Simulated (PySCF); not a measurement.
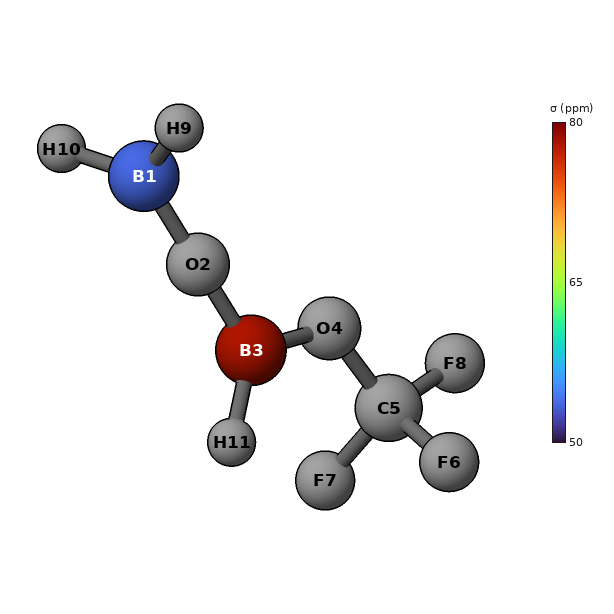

Atoms are coloured by their isotropic NMR shieldings (B only, the others grey). The geometry was computed by an optimisation with PBE0-D3(BJ)/def2-SVP. No frequency run is at hand to confirm it as a minimum. Level of theory: GIAO PBE0/IGLO-III NMR shielding, non-relativistic, gas phase (PySCF 2.14.0).

Give the isotropic NMR shieldings of the B atoms atom by atom.

| atom | σ (ppm) |
| --- | --- |
| B1 | 53.6 |
| B3 | 78.2 |

Cost: the PBE0/IGLO-III NMR shielding run behind this (11 atoms in its input) took 31 s of wall time on one thread of Intel Xeon 6975P-C, with a peak memory of 1.2 GiB. The host was shared with other jobs.
